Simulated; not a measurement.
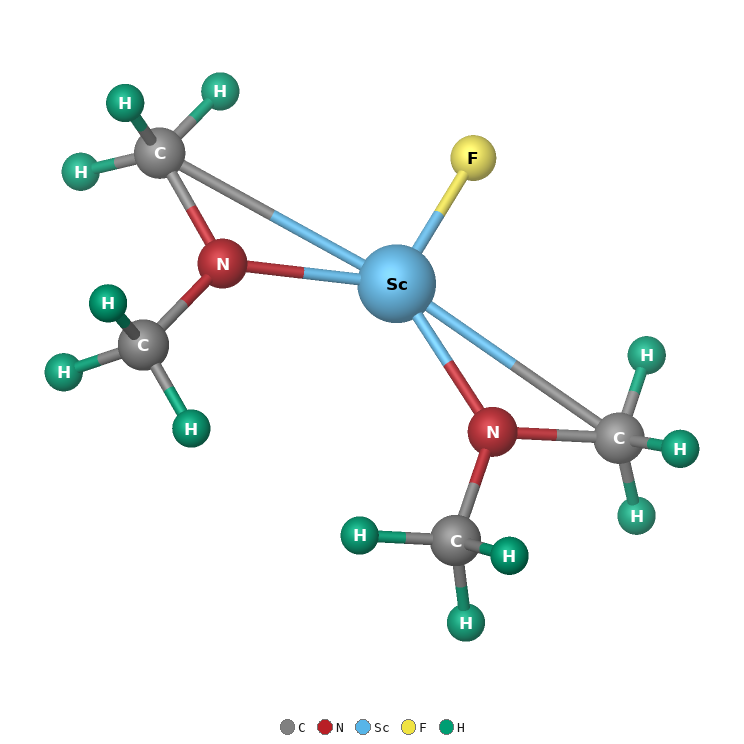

The picture shows the input geometry.

The calculation was set up as follows.

```yaml
crystal:
  periodic: [false, false, false]
  atoms:
    - {symbol: C, position_ang: [1.700147, -0.560666, -2.527978]}
    - {symbol: N, position_ang: [1.128111, -0.587560, -1.201868]}
    - {symbol: C, position_ang: [1.759544, -1.583556, -0.377583]}
    - {symbol: Sc, position_ang: [-0.343581, 0.672037, -0.759320]}
    - {symbol: F, position_ang: [-0.945198, 1.842161, -2.084942]}
    - {symbol: N, position_ang: [-1.205688, 0.740554, 1.029645]}
    - {symbol: C, position_ang: [-2.277650, 1.681771, 1.256649]}
    - {symbol: C, position_ang: [-0.927670, -0.033549, 2.210163]}
    - {symbol: H, position_ang: [1.215131, 0.199031, -3.150838]}
    - {symbol: H, position_ang: [2.776561, -0.329647, -2.507274]}
    - {symbol: H, position_ang: [1.589282, -1.527264, -3.043596]}
    - {symbol: H, position_ang: [1.323100, -1.602388, 0.625635]}
    - {symbol: H, position_ang: [2.839000, -1.398719, -0.261299]}
    - {symbol: H, position_ang: [1.652635, -2.595269, -0.799442]}
    - {symbol: H, position_ang: [-3.214194, 1.177856, 1.542005]}
    - {symbol: H, position_ang: [-2.484277, 2.268453, 0.354736]}
    - {symbol: H, position_ang: [-2.037384, 2.392673, 2.062470]}
    - {symbol: H, position_ang: [-0.114052, -0.744054, 2.035555]}
    - {symbol: H, position_ang: [-0.629753, 0.602187, 3.058718]}
    - {symbol: H, position_ang: [-1.804082, -0.614041, 2.538565]}
basis:
  gaussian: {orbitals: "6-31G*"}
hamiltonian: {xc: {name: BLYP}, dispersion: d4}
md: {timestep: 1 fs, n_steps: 30, ensemble: nve, temperature: 1500, initial_velocities: maxwell_boltzmann, seed: 189}
```

It was started with:

```sh
dft run in.yaml --threads 4 --pin off --events-out ev --progress --plain --max-ram 66560MiB --backend cpu
```

Output (its end):

```
mean field -30736.77113716 eV, -1129.5555051589 hartree, gradient 1.4e-5 eV, S^2 0.000000; 1 other end points of the search recorded, 0 dependent functions left out
the calculation of the forces begins
reference -30736.77165079 eV, -1129.5555240343 hartree; 40, 40 occupied and 125, 125 virtual orbitals, 2111 factors
md step    30: t =    30.00 fs  T =   481.6 K  F+E_penalty+E_count = -30737.73418279 eV  E_kin = 1.120568 eV  conserved = -30736.61361525 eV  (59 SCF iters, 5 dispersion substeps)
Total energy: -30737.73469641 eV, -1129.5909153082 hartree
Atom 0 at     1.724310    -0.527392    -2.495945 Å, force     1.032229    -1.756131    -2.490203 eV/Å
Atom 1 at     0.958225    -0.755494    -1.350001 Å, force    -0.788170     0.484540     2.777943 eV/Å
Atom 2 at     1.639290    -1.502276    -0.218732 Å, force     0.531692     2.491495    -0.075719 eV/Å
Atom 3 at    -0.239173     0.824497    -0.725624 Å, force    -0.536470    -1.815767     0.982205 eV/Å
Atom 4 at    -1.006019     1.728533    -2.104207 Å, force    -0.141202     0.432030    -0.435388 eV/Å
Atom 5 at    -1.429047     0.493483     1.008171 Å, force     1.202326     0.556034    -1.749762 eV/Å
Atom 6 at    -2.279186     1.650365     1.231710 Å, force     2.509482     2.128566    -1.246990 eV/Å
Atom 7 at    -0.764587    -0.119648     2.162451 Å, force     0.184957     1.388230    -1.103953 eV/Å
Atom 8 at     1.252671     0.190074    -3.147990 Å, force    -0.206252     1.259391    -0.218109 eV/Å
Atom 9 at     2.776660    -0.293036    -2.272869 Å, force     0.372537     0.486988    -0.013686 eV/Å
Atom 10 at     1.816953    -1.371360    -3.293863 Å, force    -0.105835     0.089569     1.118698 eV/Å
Atom 11 at     1.161374    -1.075334     0.768588 Å, force     1.243654    -0.888013    -1.298967 eV/Å
Atom 12 at     2.837212    -1.315686    -0.271035 Å, force    -2.273728    -0.383117     0.397636 eV/Å
Atom 13 at     1.424085    -2.558259    -0.252060 Å, force     0.069242    -0.889449     0.016452 eV/Å
Atom 14 at    -3.333824     1.301472     1.288836 Å, force     0.103963     1.285351     0.286538 eV/Å
Atom 15 at    -1.991355     2.472271     0.393536 Å, force    -1.711276    -1.691239     0.095010 eV/Å
Atom 16 at    -1.799364     2.427657     1.935711 Å, force    -1.310971    -1.346396     1.074725 eV/Å
Atom 17 at    -0.541841    -1.105726     1.737650 Å, force     0.964317    -0.218638     0.737982 eV/Å
Atom 18 at     0.196281     0.601389     2.422896 Å, force    -1.674597    -1.956892     0.467218 eV/Å
Atom 19 at    -1.512532    -0.300589     2.954118 Å, force     0.534102     0.343446     0.678372 eV/Å
Dipole moment:     0.438560     0.290863     0.413819 e Å
```

The run converged.

Time and hardware: the calculation behind this (20 atoms in its input) took 86 s of wall time on 4 threads of AMD EPYC 7R13. The host was shared, and the program was a development build.
